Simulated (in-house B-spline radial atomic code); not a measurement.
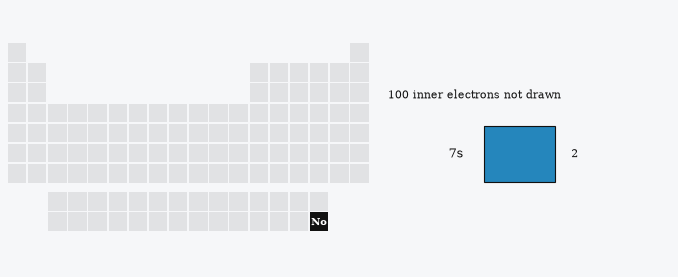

*Left, the place of nobelium in the periodic table; right, the outer shells of the closed core: a box for each of the 2l + 1 orbitals, shaded by the share of the shell that is filled, with the electron count at the right.*

## Many-body perturbation calculation for No

No, core [Rn] 5f14 7s2. Computed at this level: relativistic RPA (time-dependent Dirac-Hartree-Fock) and second-order many-body perturbation theory, no-pair Dirac-Coulomb, closed shell, B-spline basis (in-house B-spline radial atomic code).

## Input
```
basis_form = 2
Z = 102
core_configuration = [Rn] 5f14 7s2
rms_radius = 5.8989240695087215
mass_number = 259
speed_of_light = 137.035999084
box_radius = 45.0
lmax = 7
intervals = 66
virtual_cutoff = 260100.0
```

Hardware: 1 CPU thread, shared host.

Launched within a batch (the task file carries these settings):
```bash
python <driver script> task.json out
```

The program writes its results to a structured record and prints no log; tables and figures of this report are taken from that record.

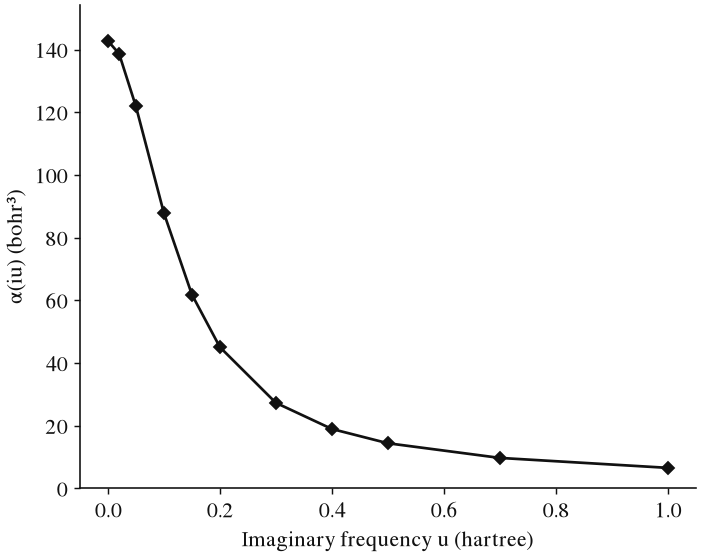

*Dipole polarisability at imaginary frequency of neutral nobelium, [Rn] 5f¹⁴ 7s². Relativistic RPA on Dirac–Hartree–Fock, no-pair Dirac–Coulomb, finite nucleus, computed with a B-spline radial code.*

The static dipole polarisability is 143 bohr³ (the recommended value is 110); α(iu) falls to half of it near u = 0.13 hartree. The Casimir–Polder integral gives C₆ = 2070 hartree bohr⁶ for two such species.

## Summary

| quantity | value |
| --- | --- |
| outcome | converged |
| wall time | 44 s |

## Remarks

Caveats: RPA puts the weak triplet-like excitations of an outer s2 shell too low.
